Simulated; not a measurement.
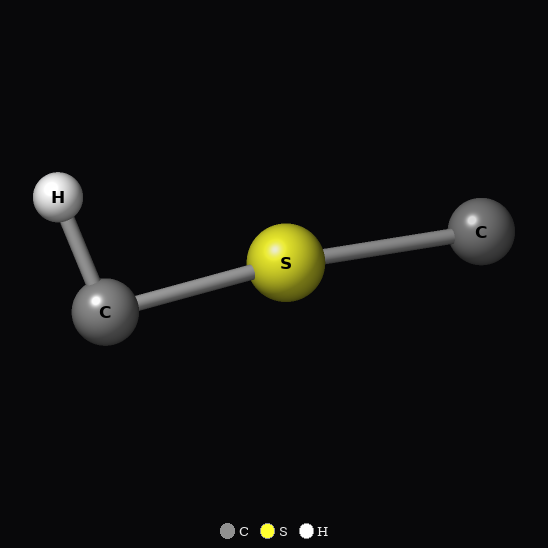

The picture shows the input geometry.

The calculation was set up as follows.

```yaml
crystal:
  periodic: [false, false, false]
  atoms:
    - {symbol: C, position_ang: [-0.181795, 0.169655, 2.429158]}
    - {symbol: C, position_ang: [-0.355138, 0.198190, -1.054893]}
    - {symbol: S, position_ang: [-0.196979, 0.137830, 0.629503]}
    - {symbol: H, position_ang: [0.501363, -0.345294, -1.362516]}
basis:
  gaussian: {orbitals: def2-SVPD}
total_charge: -1
hamiltonian: {xc: pbe, dispersion: d4}
relax: {f_tol: 0.03, max_steps: 250}
```

Command:

```sh
dft run in.yaml --threads 2 --pin off --events-out ev --progress --plain --max-ram 4352MiB
```

Output (its end):

```
mean field -12908.10173241 eV, -474.3639892404 hartree, gradient 1.4e-5 eV, S^2 0.000000; 1 other end points of the search recorded, 0 dependent functions left out
the calculation of the forces begins
reference -12908.10177453 eV, -474.3639907882 hartree; 15, 15 occupied and 60, 60 virtual orbitals, 672 factors
Total energy: -12908.18892200 eV, -474.3671933989 hartree
Atom 0 at    -0.252691     0.210744     2.284926 Å, force    -0.009007     0.005004    -0.027727 eV/Å
Atom 1 at    -0.367732     0.208890    -0.932425 Å, force    -0.000245     0.000603     0.019579 eV/Å
Atom 2 at    -0.095726     0.076147     0.704858 Å, force     0.009684    -0.005404     0.028760 eV/Å
Atom 3 at     0.483600    -0.335399    -1.416107 Å, force    -0.000432    -0.000203    -0.020612 eV/Å
Dipole moment:     0.249915    -0.161718    -0.226361 e Å
```

The run behind this (4 atoms in its input) took 5.5 s of wall time on 2 threads of Arm Neoverse V1. The host was shared, and the program was a development build.
